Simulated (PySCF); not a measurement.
## Single-point calculation of C6H10

- system: C6H10 (1,5-hexadiene), SMILES C=CCCC=C
- method: wB97X/6-31G*, RKS (PySCF 2.14.0)

The geometry comes from this level: GFN2-xTB.

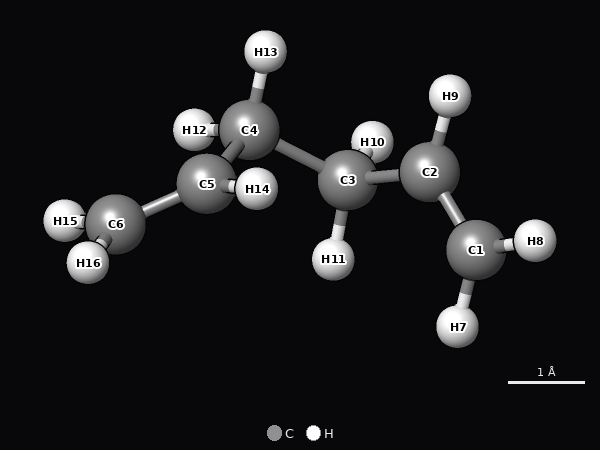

Figure 1. The input geometry (ball-and-stick view, seen at a tilt; atoms are numbered from 1 in the order of the input).

**Results in brief**

```json
{"quantity": "outcome", "value": "converged"}
{"quantity": "total energy", "value": "−234.537067 hartree"}
{"quantity": "basis functions", "value": "104"}
{"quantity": "HOMO", "value": "−9.37 eV"}
{"quantity": "LUMO", "value": "3.11 eV"}
{"quantity": "dipole moment", "value": "0.37 D"}
{"quantity": "hardware", "value": "1 thread of Intel Xeon @ 2.70GHz, 189 GiB of memory available, shared host"}
{"quantity": "wall time", "value": "78 s"}
{"quantity": "peak memory", "value": "0.55 GiB"}
```

**Input (calc.py)**
```python
from pyscf import gto, dft

mol = gto.Mole()
mol.atom = [
    ('C', (0.325100, -0.387130, 2.431380)),
    ('C', (0.917950, 0.212510, 1.416600)),
    ('C', (1.134650, -0.405000, 0.072680)),
    ('C', (0.457120, 0.406180, -1.044010)),
    ('C', (-1.030300, 0.401790, -0.892210)),
    ('C', (-1.872840, -0.040610, -1.806400)),
    ('H', (-0.049320, -1.395210, 2.352010)),
    ('H', (0.190200, 0.096000, 3.384520)),
    ('H', (1.282090, 1.227660, 1.520650)),
    ('H', (2.209230, -0.442150, -0.130880)),
    ('H', (0.749110, -1.426240, 0.064090)),
    ('H', (0.732040, -0.010680, -2.014890)),
    ('H', (0.820020, 1.437680, -0.999710)),
    ('H', (-1.395430, 0.784970, 0.052170)),
    ('H', (-1.530830, -0.431330, -2.751380)),
    ('H', (-2.938800, -0.028420, -1.654620)),
]
mol.max_memory = 1860
mol.basis = '6-31g*'
mol.verbose = 3
mol.build()

ks = dft.RKS(mol)
ks.xc = 'wb97x'
ks.conv_tol = 1e-10
ks.grids.level = 5
ks.kernel()
if not ks.converged:
    ks = ks.newton().run(ks.mo_coeff, ks.mo_occ)

e_final = ks.e_tot
print(f'total energy: {e_final:.8f} hartree')
```

Launched with:
```bash
OMP_NUM_THREADS=1 python calc.py
```

**Log**
```
converged SCF energy = -234.537067058596
total energy: -234.53706706 hartree
```

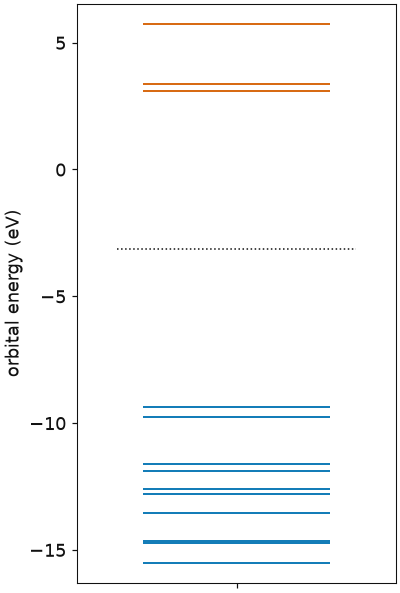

Figure 2. Orbital energies near the frontier; the dotted line parts filled from empty levels, and levels within 0.02 eV of each other stand side by side. Highest filled −9.37 eV, lowest empty 3.11 eV, 12.48 eV apart.
